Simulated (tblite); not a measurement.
## Geometry relaxation, with input and output: C$_{3}$H$_{10}$OSSi

System: C$_{3}$H$_{10}$OSSi.
Method: GFN2-xTB geometry optimisation, gas phase (tblite 0.8.0).

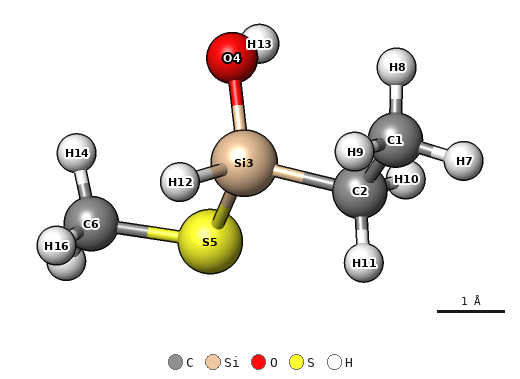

**Figure 1.** The starting structure (ball-and-stick view, seen at a tilt; atoms are numbered from 1 in the order of the input).

Input:
```
{"job": {"kind": "relax", "xc": "GFN2-xTB", "basis": "xTB"}, "charge": 0, "multiplicity": 1}
C     -2.665900    -0.517600     0.443800
C     -1.251500    -1.027500     0.312400
Si     0.043600     0.241500    -0.124200
O      0.193900     1.447300     1.002400
S      1.952400    -0.703300    -0.211000
C      2.992800     0.561800    -0.978300
H     -3.350400    -1.331500     0.703900
H     -2.750800     0.256500     1.227400
H     -3.019400    -0.082200    -0.496500
H     -0.969000    -1.499100     1.278000
H     -1.234300    -1.830000    -0.432900
H     -0.258200     0.852800    -1.442200
H      0.633500     1.171300     1.840400
H      3.034800     1.461500    -0.357500
H      4.012400     0.183700    -1.071600
H      2.628600     0.823700    -1.960600
```

The first line tells a small driver script what to run in tblite; the rest is the geometry in Å.

Launched with:
```bash
OMP_NUM_THREADS=1 python <driver script> task.json out
```

Output:
```
step      E/eV     max force
  0    -561.09968    1.382
  1    -561.17113    0.403
  2    -561.18206    0.276
  3    -561.18837    0.304
  4    -561.19725    0.418
  5    -561.20636    0.356
  6    -561.21479    0.250
  7    -561.22201    0.220
  8    -561.22890    0.305
  9    -561.23497    0.337
 10    -561.23944    0.212
 11    -561.24169    0.119
 12    -561.24300    0.110
 13    -561.24421    0.122
 14    -561.24560    0.148
 15    -561.24705    0.127
 16    -561.24818    0.070
 17    -561.24894    0.068
 18    -561.24966    0.091
 19    -561.25066    0.107
 20    -561.25191    0.122
 21    -561.25297    0.088
 22    -561.25352    0.049
 23    -561.25380    0.047
 24    -561.25404    0.044
 25    -561.25433    0.055
 26    -561.25460    0.043
 27    -561.25482    0.037
 28    -561.25505    0.040
 29    -561.25534    0.057
 30    -561.25565    0.052
 31    -561.25588    0.029
 32    -561.25603    0.029
 33    -561.25619    0.035
 34    -561.25641    0.044
 35    -561.25671    0.049
 36    -561.25702    0.038
 37    -561.25734    0.043
 38    -561.25765    0.049
 39    -561.25792    0.060
 40    -561.25818    0.062
 41    -561.25836    0.046
 42    -561.25858    0.032
 43    -561.25871    0.041
 44    -561.25895    0.035
 45    -561.25911    0.035
 46    -561.25928    0.029
 47    -561.25941    0.030
 48    -561.25952    0.025
 49    -561.25958    0.018
 50    -561.25964    0.021
 51    -561.25973    0.030
 52    -561.25985    0.033
 53    -561.25996    0.029
 54    -561.26006    0.025
 55    -561.26016    0.029
 56    -561.26028    0.042
 57    -561.26044    0.039
 58    -561.26056    0.029
 59    -561.26065    0.028
 60    -561.26074    0.029
 61    -561.26085    0.039
 62    -561.26099    0.045
 63    -561.26111    0.032
 64    -561.26119    0.019
 65    -561.26125    0.018
 66    -561.26130    0.022
 67    -561.26135    0.024
 68    -561.26141    0.019
 69    -561.26148    0.023
 70    -561.26156    0.022
 71    -561.26164    0.026
 72    -561.26174    0.027
 73    -561.26187    0.026
 74    -561.26201    0.029
 75    -561.26214    0.031
 76    -561.26223    0.025
 77    -561.26230    0.017
 78    -561.26236    0.023
 79    -561.26240    0.019
 80    -561.26243    0.010
 81    -561.26244    0.009
```

Trajectory as extended XYZ (Å, eV, eV/Å), 14 of the 82 frames kept, from step=0 to step=81:
```
16
Properties=species:S:1:pos:R:3:forces:R:3 step=0 energy=-561.09968
C    -2.6659   -0.5176    0.4438   -0.5950   0.4820   0.1420
C    -1.2515   -1.0275    0.3124    0.1290  -0.9740   0.6030
Si    0.0436    0.2415   -0.1242   -0.0790   1.3680  -0.1810
O     0.1939    1.4473    1.0024    0.3590  -0.8660   0.4090
S     1.9524   -0.7033   -0.2110    0.4580  -0.5400  -0.0740
C     2.9928    0.5618   -0.9783    0.4320   0.5330   0.1600
H    -3.3504   -1.3315    0.7039    0.1340   0.1300  -0.0110
H    -2.7508    0.2565    1.2274    0.1110  -0.3340  -0.3870
H    -3.0194   -0.0822   -0.4965    0.1200  -0.0360   0.1920
H    -0.9690   -1.4991    1.2780   -0.1150   0.0850  -0.4420
H    -1.2343   -1.8300   -0.4329   -0.0030   0.0600   0.1380
H    -0.2582    0.8528   -1.4422    0.1830   0.0110   0.5040
H     0.6335    1.1713    1.8404   -0.5290   0.4870  -0.9350
H     3.0348    1.4615   -0.3575   -0.1700  -0.1810  -0.0390
H     4.0124    0.1837   -1.0716   -0.2490  -0.1860   0.0760
H     2.6286    0.8237   -1.9606   -0.1870  -0.0410  -0.1560
16
Properties=species:S:1:pos:R:3:forces:R:3 step=6 energy=-561.21479
C    -2.6690   -0.5179    0.4436    0.0040   0.0720   0.0380
C    -1.2464   -1.0530    0.3294    0.0170  -0.1790   0.0130
Si    0.0479    0.2480   -0.1335    0.1350  -0.0630   0.0480
O     0.1807    1.4274    0.9817    0.0340  -0.0070  -0.0240
S     1.9867   -0.7412   -0.2503   -0.2460   0.0430   0.0000
C     3.0045    0.5852   -0.9808   -0.1230  -0.1520   0.0670
H    -3.3582   -1.3184    0.7103    0.0230   0.0240  -0.0330
H    -2.7343    0.2506    1.2079    0.0430   0.0490   0.0610
H    -3.0020   -0.0744   -0.4915    0.0460  -0.0500  -0.0360
H    -0.9707   -1.5313    1.2733   -0.0090   0.0290  -0.0010
H    -1.2352   -1.8460   -0.4149   -0.0030  -0.0910  -0.0700
H    -0.2270    0.9186   -1.3939    0.0490   0.0990   0.0500
H     0.6099    1.2282    1.8144   -0.0580   0.1100  -0.0330
H     3.0015    1.4645   -0.3369    0.0200  -0.1560  -0.1160
H     3.9985    0.1519   -1.0606   -0.0300   0.2060  -0.0220
H     2.6056    0.8168   -1.9647    0.0970   0.0670   0.0560
16
Properties=species:S:1:pos:R:3:forces:R:3 step=12 energy=-561.24300
C    -2.6511   -0.5157    0.4458    0.0070  -0.0090  -0.0180
C    -1.2403   -1.0859    0.3285    0.0000  -0.0050   0.0010
Si    0.0497    0.2265   -0.1317    0.0420  -0.0270   0.0450
O     0.1747    1.4297    0.9532    0.0200   0.0670   0.0330
S     1.9617   -0.7768   -0.2820   -0.0170   0.0240  -0.0360
C     2.9800    0.5631   -0.9778    0.0010   0.0090  -0.0060
H    -3.3591   -1.2993    0.7095   -0.0010  -0.0080   0.0210
H    -2.7032    0.2592    1.2079    0.0680  -0.0150  -0.0250
H    -2.9713   -0.0795   -0.4967    0.0320   0.0160  -0.0160
H    -0.9712   -1.5568    1.2782    0.0150   0.0120  -0.0350
H    -1.2398   -1.8837   -0.4156   -0.0110   0.0220   0.0190
H    -0.1905    0.9904   -1.3420   -0.0430  -0.0200  -0.0750
H     0.5823    1.3000    1.8066   -0.0230   0.0140   0.0490
H     2.9733    1.4354   -0.3319   -0.0750  -0.0440   0.0670
H     3.9891    0.1741   -1.0572    0.0120  -0.0180  -0.0010
H     2.6081    0.8282   -1.9615   -0.0260  -0.0170  -0.0240
16
Properties=species:S:1:pos:R:3:forces:R:3 step=19 energy=-561.25066
C    -2.6363   -0.5147    0.4417    0.0430   0.0060   0.0010
C    -1.2283   -1.0910    0.3251   -0.0190   0.0100   0.0090
Si    0.0575    0.2333   -0.1245   -0.0710  -0.0780   0.0160
O     0.1870    1.4454    0.9521    0.0150   0.0110  -0.0140
S     1.9468   -0.7921   -0.3109    0.0040  -0.1040   0.0040
C     2.9664    0.5545   -0.9782   -0.0140   0.0080   0.0030
H    -3.3538   -1.2888    0.7140    0.0450   0.0360  -0.0050
H    -2.6653    0.2636    1.2006   -0.0210   0.0080  -0.0160
H    -2.9492   -0.0771   -0.5037    0.0060  -0.0040   0.0300
H    -0.9607   -1.5643    1.2737    0.0120   0.0080  -0.0280
H    -1.2358   -1.8888   -0.4191    0.0530   0.0520   0.0100
H    -0.2008    0.9848   -1.3409   -0.0250   0.0020  -0.0260
H     0.5542    1.3311    1.8263   -0.0250  -0.0200   0.0070
H     2.9289    1.4049   -0.3075    0.0050   0.0540   0.0160
H     3.9808    0.1797   -1.0539    0.0160  -0.0160   0.0230
H     2.6010    0.8285   -1.9613   -0.0220   0.0280  -0.0300
16
Properties=species:S:1:pos:R:3:forces:R:3 step=25 energy=-561.25433
C    -2.6237   -0.5081    0.4422    0.0050  -0.0040   0.0070
C    -1.2207   -1.0894    0.3279    0.0290   0.0100  -0.0040
Si    0.0609    0.2274   -0.1238   -0.0010   0.0390  -0.0390
O     0.2020    1.4478    0.9427    0.0210  -0.0070  -0.0190
S     1.9380   -0.8149   -0.3311    0.0200   0.0220  -0.0140
C     2.9532    0.5504   -0.9743    0.0030   0.0010   0.0040
H    -3.3409   -1.2785    0.7184   -0.0150   0.0010   0.0070
H    -2.6528    0.2749    1.1957   -0.0050   0.0110   0.0090
H    -2.9360   -0.0736   -0.5038    0.0020  -0.0030  -0.0010
H    -0.9502   -1.5694    1.2703   -0.0100  -0.0120   0.0260
H    -1.2157   -1.8774   -0.4243   -0.0240  -0.0150  -0.0050
H    -0.2173    0.9724   -1.3433    0.0090  -0.0090   0.0240
H     0.5258    1.3346    1.8343   -0.0230  -0.0260  -0.0170
H     2.9057    1.3970   -0.2968   -0.0100  -0.0110   0.0010
H     3.9712    0.1814   -1.0424   -0.0100   0.0090   0.0010
H     2.5928    0.8344   -1.9584    0.0080  -0.0060   0.0200
16
Properties=species:S:1:pos:R:3:forces:R:3 step=31 energy=-561.25588
C    -2.6154   -0.5043    0.4471   -0.0240   0.0140   0.0000
C    -1.2141   -1.0898    0.3323   -0.0280  -0.0040   0.0030
Si    0.0643    0.2252   -0.1341    0.0120  -0.0240   0.0010
O     0.2245    1.4506    0.9233   -0.0010  -0.0190   0.0020
S     1.9373   -0.8224   -0.3466   -0.0080  -0.0150  -0.0030
C     2.9490    0.5514   -0.9700    0.0060   0.0030   0.0020
H    -3.3367   -1.2701    0.7262   -0.0010  -0.0040   0.0030
H    -2.6473    0.2837    1.1957    0.0180   0.0020   0.0090
H    -2.9242   -0.0744   -0.5019   -0.0160   0.0050  -0.0080
H    -0.9488   -1.5739    1.2750    0.0220   0.0140  -0.0120
H    -1.2188   -1.8760   -0.4228    0.0000  -0.0130   0.0200
H    -0.2225    0.9732   -1.3465    0.0010   0.0040  -0.0280
H     0.4950    1.3168    1.8294   -0.0050   0.0040   0.0120
H     2.8892    1.3910   -0.2857    0.0000   0.0070   0.0020
H     3.9691    0.1894   -1.0343    0.0130   0.0090   0.0010
H     2.5919    0.8385   -1.9536    0.0130   0.0160  -0.0040
16
Properties=species:S:1:pos:R:3:forces:R:3 step=37 energy=-561.25734
C    -2.6170   -0.4974    0.4521    0.0300  -0.0170   0.0010
C    -1.2172   -1.0886    0.3329    0.0110  -0.0150  -0.0130
Si    0.0670    0.2159   -0.1514    0.0020  -0.0160   0.0170
O     0.2424    1.4365    0.9096   -0.0200  -0.0020   0.0190
S     1.9408   -0.8317   -0.3652   -0.0040   0.0120  -0.0250
C     2.9510    0.5553   -0.9652    0.0010   0.0080  -0.0080
H    -3.3385   -1.2621    0.7359    0.0100   0.0230   0.0160
H    -2.6369    0.2922    1.2005   -0.0170  -0.0130  -0.0270
H    -2.9297   -0.0719   -0.4989    0.0040   0.0070   0.0400
H    -0.9380   -1.5648    1.2762   -0.0240   0.0350   0.0060
H    -1.2287   -1.8863   -0.4093   -0.0080  -0.0010  -0.0160
H    -0.2221    0.9696   -1.3615    0.0100  -0.0150  -0.0010
H     0.4653    1.2989    1.8286   -0.0030  -0.0030  -0.0280
H     2.8772    1.3897   -0.2755    0.0080  -0.0130   0.0120
H     3.9747    0.2027   -1.0261    0.0030   0.0030   0.0220
H     2.6023    0.8509   -1.9491    0.0000   0.0060  -0.0140
16
Properties=species:S:1:pos:R:3:forces:R:3 step=44 energy=-561.25895
C    -2.6131   -0.4911    0.4583    0.0090  -0.0060   0.0010
C    -1.2185   -1.0920    0.3303    0.0140   0.0230   0.0050
Si    0.0707    0.2022   -0.1674   -0.0230   0.0170  -0.0190
O     0.2459    1.4211    0.8962   -0.0110  -0.0110   0.0200
S     1.9432   -0.8407   -0.4002    0.0120   0.0120  -0.0130
C     2.9542    0.5627   -0.9628   -0.0050  -0.0100   0.0090
H    -3.3353   -1.2494    0.7553   -0.0060   0.0020   0.0030
H    -2.6256    0.3020    1.2025    0.0130   0.0030  -0.0060
H    -2.9346   -0.0658   -0.4889    0.0020  -0.0040   0.0010
H    -0.9360   -1.5466    1.2826   -0.0120  -0.0320  -0.0080
H    -1.2403   -1.8999   -0.4011   -0.0030   0.0150   0.0230
H    -0.2164    0.9571   -1.3779    0.0010  -0.0130   0.0100
H     0.4343    1.2780    1.8221    0.0030   0.0030  -0.0330
H     2.8645    1.3836   -0.2588   -0.0060  -0.0080  -0.0080
H     3.9816    0.2177   -1.0084   -0.0090   0.0010  -0.0020
H     2.6180    0.8702   -1.9483    0.0210   0.0070   0.0170
16
Properties=species:S:1:pos:R:3:forces:R:3 step=50 energy=-561.25964
C    -2.6082   -0.4858    0.4635   -0.0010  -0.0010   0.0040
C    -1.2172   -1.0925    0.3336    0.0030  -0.0110  -0.0050
Si    0.0707    0.1958   -0.1784   -0.0140   0.0040  -0.0120
O     0.2436    1.4139    0.8861    0.0010   0.0030  -0.0110
S     1.9411   -0.8469   -0.4265    0.0070   0.0030   0.0000
C     2.9545    0.5653   -0.9589    0.0030   0.0040  -0.0020
H    -3.3318   -1.2393    0.7684   -0.0120   0.0030   0.0090
H    -2.6118    0.3117    1.2025   -0.0040   0.0130   0.0030
H    -2.9326   -0.0653   -0.4846    0.0010   0.0010  -0.0050
H    -0.9372   -1.5495    1.2852    0.0140  -0.0060   0.0070
H    -1.2455   -1.9027   -0.3933   -0.0040  -0.0110  -0.0180
H    -0.2167    0.9489   -1.3893   -0.0130  -0.0050   0.0040
H     0.4159    1.2663    1.8136    0.0130   0.0050   0.0080
H     2.8509    1.3771   -0.2470    0.0060   0.0030   0.0070
H     3.9838    0.2257   -0.9969    0.0000  -0.0060   0.0110
H     2.6329    0.8860   -1.9445   -0.0010   0.0020  -0.0020
16
Properties=species:S:1:pos:R:3:forces:R:3 step=56 energy=-561.26028
C    -2.6069   -0.4839    0.4697   -0.0040   0.0040  -0.0040
C    -1.2189   -1.0992    0.3340   -0.0140   0.0000  -0.0030
Si    0.0636    0.1913   -0.1878    0.0320  -0.0150   0.0220
O     0.2358    1.4089    0.8780    0.0060   0.0000  -0.0090
S     1.9397   -0.8439   -0.4413   -0.0290  -0.0080   0.0070
C     2.9587    0.5705   -0.9549    0.0040   0.0030   0.0090
H    -3.3369   -1.2283    0.7836    0.0170   0.0040   0.0050
H    -2.6040    0.3223    1.2005    0.0140  -0.0180  -0.0040
H    -2.9319   -0.0684   -0.4809   -0.0040  -0.0090   0.0040
H    -0.9317   -1.5576    1.2839   -0.0090   0.0120  -0.0210
H    -1.2542   -1.9085   -0.3948   -0.0090   0.0050   0.0080
H    -0.2289    0.9406   -1.3986   -0.0190   0.0090  -0.0060
H     0.4222    1.2626    1.8035    0.0060   0.0020  -0.0140
H     2.8507    1.3766   -0.2371    0.0010   0.0090   0.0020
H     3.9867    0.2264   -0.9826    0.0060   0.0050  -0.0010
H     2.6485    0.8995   -1.9416    0.0000  -0.0010   0.0060
16
Properties=species:S:1:pos:R:3:forces:R:3 step=62 energy=-561.26099
C    -2.6045   -0.4811    0.4745    0.0000  -0.0010   0.0050
C    -1.2220   -1.1041    0.3298    0.0050   0.0020  -0.0080
Si    0.0603    0.1840   -0.1984   -0.0270   0.0130  -0.0190
O     0.2357    1.4047    0.8627    0.0080   0.0050   0.0120
S     1.9349   -0.8444   -0.4563    0.0440   0.0050  -0.0070
C     2.9629    0.5754   -0.9449   -0.0090  -0.0070   0.0040
H    -3.3347   -1.2174    0.8046    0.0030  -0.0140   0.0010
H    -2.5869    0.3298    1.1984   -0.0020   0.0170   0.0050
H    -2.9361   -0.0738   -0.4770   -0.0150   0.0050   0.0050
H    -0.9293   -1.5620    1.2772   -0.0070  -0.0040   0.0080
H    -1.2691   -1.9139   -0.3967    0.0110  -0.0060  -0.0100
H    -0.2541    0.9316   -1.4061    0.0030   0.0000   0.0020
H     0.4312    1.2594    1.7864    0.0060   0.0070  -0.0130
H     2.8488    1.3779   -0.2235   -0.0060  -0.0160   0.0030
H     3.9912    0.2302   -0.9648   -0.0120   0.0040   0.0040
H     2.6641    0.9127   -1.9325   -0.0010  -0.0070   0.0100
16
Properties=species:S:1:pos:R:3:forces:R:3 step=69 energy=-561.26148
C    -2.6022   -0.4777    0.4808    0.0050  -0.0100  -0.0060
C    -1.2235   -1.1074    0.3251    0.0150   0.0110  -0.0020
Si    0.0576    0.1784   -0.2122   -0.0110   0.0060  -0.0140
O     0.2409    1.4009    0.8458   -0.0010   0.0060  -0.0070
S     1.9350   -0.8482   -0.4729   -0.0030  -0.0100  -0.0040
C     2.9636    0.5781   -0.9354   -0.0030  -0.0050   0.0040
H    -3.3286   -1.2114    0.8245   -0.0100   0.0000   0.0110
H    -2.5725    0.3401    1.1972   -0.0060  -0.0110   0.0050
H    -2.9460   -0.0762   -0.4686   -0.0070   0.0010  -0.0070
H    -0.9295   -1.5656    1.2719    0.0110   0.0000   0.0050
H    -1.2749   -1.9187   -0.4002   -0.0100   0.0130  -0.0030
H    -0.2704    0.9262   -1.4169    0.0190  -0.0100   0.0080
H     0.4367    1.2582    1.7695    0.0090   0.0010   0.0010
H     2.8377    1.3706   -0.2057   -0.0050   0.0090   0.0020
H     3.9932    0.2377   -0.9469    0.0020  -0.0050   0.0030
H     2.6752    0.9239   -1.9228   -0.0050   0.0050   0.0040
16
Properties=species:S:1:pos:R:3:forces:R:3 step=75 energy=-561.26214
C    -2.6062   -0.4809    0.4878   -0.0040   0.0080   0.0150
C    -1.2263   -1.1060    0.3179   -0.0170  -0.0050   0.0050
Si    0.0533    0.1784   -0.2258    0.0130  -0.0090   0.0140
O     0.2429    1.4048    0.8270    0.0020  -0.0070  -0.0100
S     1.9311   -0.8528   -0.4818   -0.0180   0.0100   0.0020
C     2.9626    0.5786   -0.9213    0.0010   0.0080  -0.0030
H    -3.3273   -1.2117    0.8503    0.0160  -0.0140  -0.0220
H    -2.5706    0.3399    1.2004    0.0090   0.0090  -0.0010
H    -2.9664   -0.0847   -0.4586    0.0120  -0.0150   0.0130
H    -0.9235   -1.5694    1.2601    0.0030   0.0110  -0.0090
H    -1.2826   -1.9133   -0.4114   -0.0110   0.0030   0.0000
H    -0.2697    0.9218   -1.4324    0.0030   0.0070  -0.0180
H     0.4713    1.2638    1.7435    0.0010   0.0040   0.0060
H     2.8276    1.3659   -0.1870    0.0030  -0.0050  -0.0010
H     3.9934    0.2413   -0.9274   -0.0070  -0.0070   0.0110
H     2.6829    0.9332   -1.9081   -0.0060   0.0020  -0.0010
16
Properties=species:S:1:pos:R:3:forces:R:3 step=81 energy=-561.26244
C    -2.6058   -0.4805    0.4940    0.0000   0.0010  -0.0030
C    -1.2276   -1.1051    0.3149    0.0010  -0.0030   0.0010
Si    0.0517    0.1768   -0.2340    0.0010   0.0030   0.0000
O     0.2477    1.4045    0.8158   -0.0010   0.0020   0.0010
S     1.9269   -0.8555   -0.4909    0.0000  -0.0010   0.0020
C     2.9602    0.5796   -0.9145   -0.0030  -0.0010   0.0020
H    -3.3228   -1.2135    0.8598    0.0080   0.0000   0.0030
H    -2.5655    0.3436    1.2026   -0.0050  -0.0060   0.0020
H    -2.9718   -0.0903   -0.4520    0.0010   0.0090  -0.0010
H    -0.9185   -1.5692    1.2542    0.0030  -0.0020   0.0010
H    -1.2903   -1.9109   -0.4153   -0.0020  -0.0040   0.0000
H    -0.2685    0.9191   -1.4427   -0.0030   0.0040  -0.0070
H     0.4804    1.2665    1.7318   -0.0020   0.0010  -0.0010
H     2.8197    1.3618   -0.1760    0.0010  -0.0010  -0.0010
H     3.9910    0.2423   -0.9138   -0.0050  -0.0020  -0.0010
H     2.6857    0.9400   -1.9007    0.0050   0.0000   0.0020
```

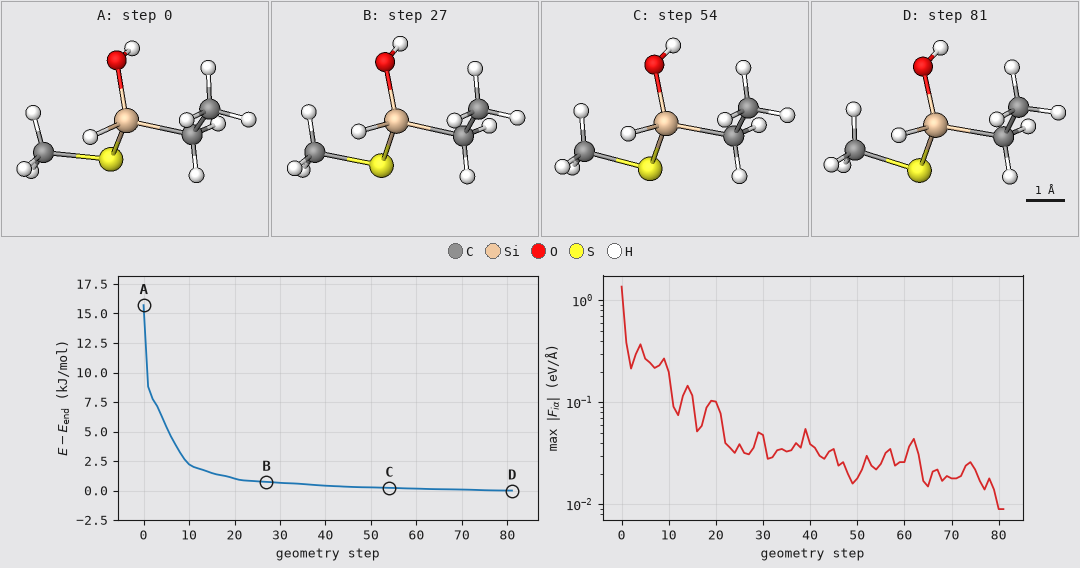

**Figure 2.** Frames of the relaxation (ball-and-stick view, seen at a tilt) above the curves, on which the letters mark them (steps are counted from 0).

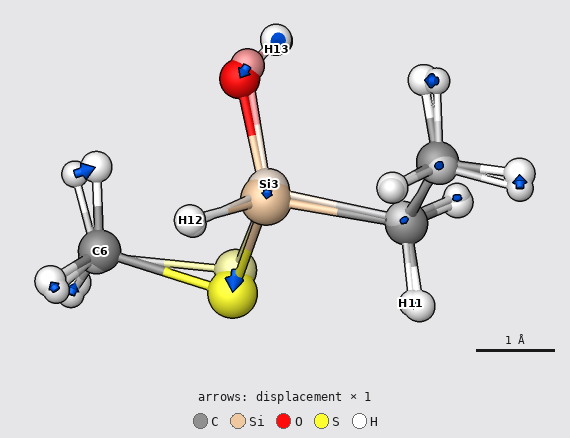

**Figure 3.** Start (faint) and end (solid) with the displacements as blue arrows, at true length (ball-and-stick view, seen at a tilt). The two geometries are laid on each other by the best rigid fit. The atom that moves furthest after the best rigid fit is S5 (0.32 Å). By element the largest moves are S 0.32 Å, H 0.30 Å, O 0.20 Å, Si 0.13 Å, C 0.09 Å. Distances before and after: O4–H13 0.986 → 0.955 Å, Si3–O4 1.657 → 1.627 Å, Si3–H12 1.484 → 1.454 Å, C2–Si3 1.865 → 1.892 Å. Among the angles that change: O4–Si3–H12 108.8° → 100.2°, Si3–O4–H13 114.5° → 122.6°, C2–Si3–H12 110.3° → 116.0°. Over 81 geometry steps the energy falls by 15.7 kJ/mol. The largest force component goes from 1.4 to 0.009 eV/Å. (Atoms are counted from 1 in the order of the input.)

Key numbers:

| quantity | value |
| --- | --- |
| outcome | converged |
| total energy | −561.2624 eV |
| hardware | 1 CPU thread, shared host |
| wall time | 0.85 s |
| peak memory | 0.18 GiB |

Hardware used: one thread of Arm Neoverse N1. The machine was shared with other jobs.
